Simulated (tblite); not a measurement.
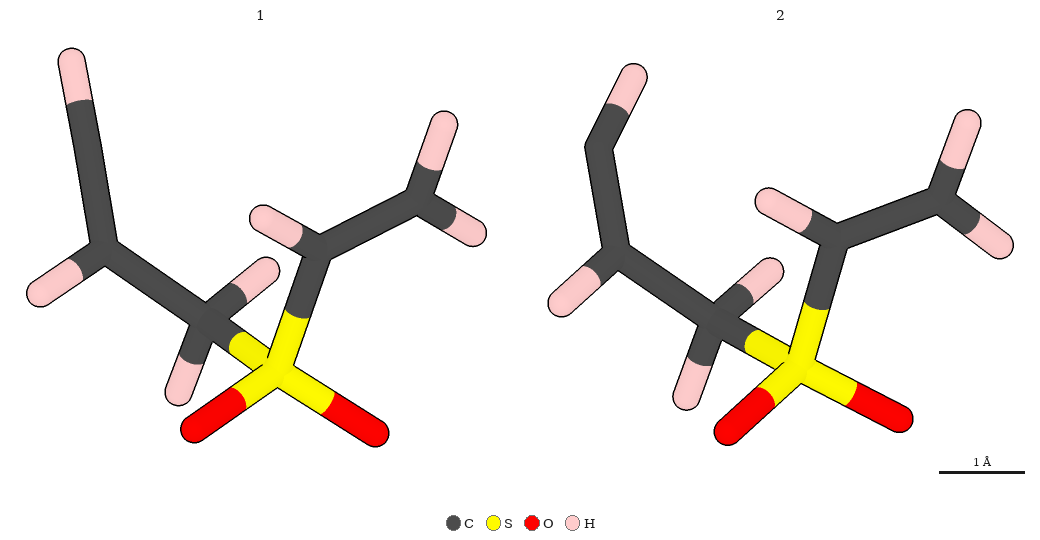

Two geometries of C₅H₇O₂S (multiplicity 2), drawn at one scale. One is the start of a relaxation, the other its converged end. The picture is a stick view, seen at a tilt.

Theory: GFN2-xTB geometry optimisation, gas phase (tblite 0.8.0). 

Q: Which one is relaxed?

A: Structure 2 is the relaxed one. The energy falls by 0.266 eV in 79 geometry steps. The atom that moves furthest after the best rigid fit is an H atom (0.53 Å). Largest moves by element: H 0.53 Å, C 0.24 Å, O 0.23 Å, S 0.11 Å. Among the contacts that change: C–S 1.736 → 1.798 Å, C–S 1.780 → 1.833 Å, C–C 1.336 → 1.313 Å, O–S 1.459 → 1.437 Å. Bond angles that change, for instance: C–C–H 178.9° → 140.3°, C–C–H 122.9° → 126.5°, C–C–H 115.7° → 112.4°. Cost: 0.49 s on 1 thread of Arm Neoverse V1, with other jobs on the host.
